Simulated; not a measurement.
# The network of 63B₂O₃–37K₂O (mol %) glass

A 63B₂O₃–37K₂O (mol %) glass at 2.08 g/cm³. 128 atoms were melted at 3000 K with Guillot and Sator's pair potential (2007) with the boron terms of Wang and co-workers (2018) and cooled to 300 K at 50 K/ps. After that the atoms were relaxed with PBE in the fixed cell. At this density PBE finds a pressure of −3.0 GPa: the cell would rather shrink.

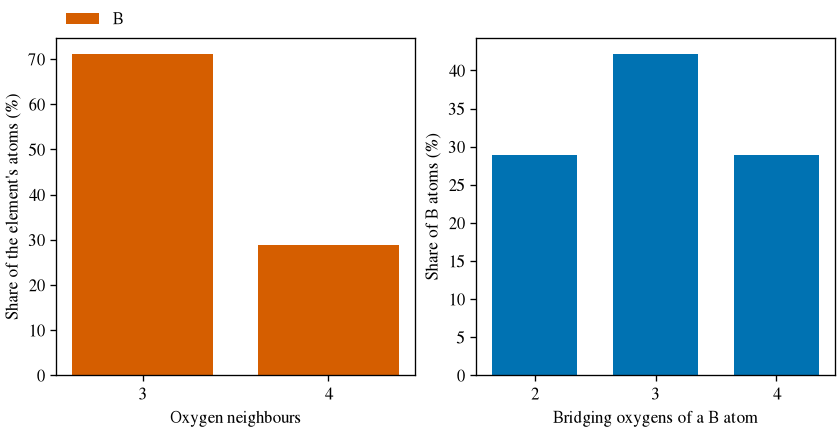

Of the 38 B atoms 27 have three oxygen neighbours and 11 have four. Bonds to K aren't counted here. An oxygen bridges where it is bound to two or more B atoms: 57 of the 68 oxygens do, 11 hang on one such atom. On average a B atom has 3.00 bridging oxygens. Neighbouring units (each a B atom with its oxygens) share one corner each, never an edge.

Values given without a source come from calculations.

Measured cost: 32 min on 4 threads of Arm Neoverse N1, shared host (relaxation of atoms, PBE, K11B19O34, 128 atoms, k-mesh 1×1×1, cutoff 420 eV).
